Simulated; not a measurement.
# States layer by layer in Cs/Ag(100)

The density of states of Cs/Ag(100), projected onto the atoms of each layer (PBE, 6 × 6 k-points in the plane). Symbols along the top name the layers, the dashed line is the Fermi level. The brightest or darkest 1 % of values share one colour.

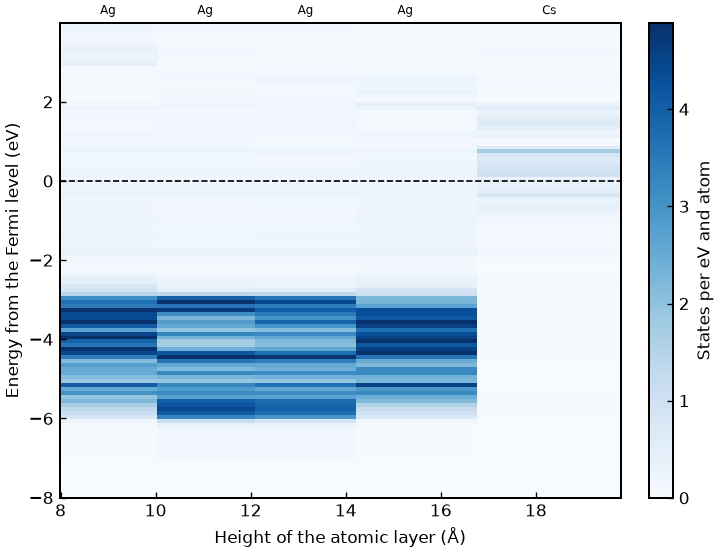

Within 1 eV of the Fermi level the Cs layer at 18.3 Å (one atom a cell, where full layers have four) has the most states, 0.57 per eV and atom, and the Ag layers at 11.0 and 13.2 Å the fewest, 0.21. There is one Cs atom to 33.5 Å² of surface. Cs sits on the upper face alone, in hollows; whether it would rather sit elsewhere isn't told here. The lower face is bare.

Values given without a source come from calculations.

Cost of the run (relaxation of atoms and DOS, PBE, CsAg16, 17 atoms, k-mesh 6×6×1, cutoff 420 eV): 67 s of wall time on 4 threads of AMD EPYC 9R45 (Zen 5), shared host.
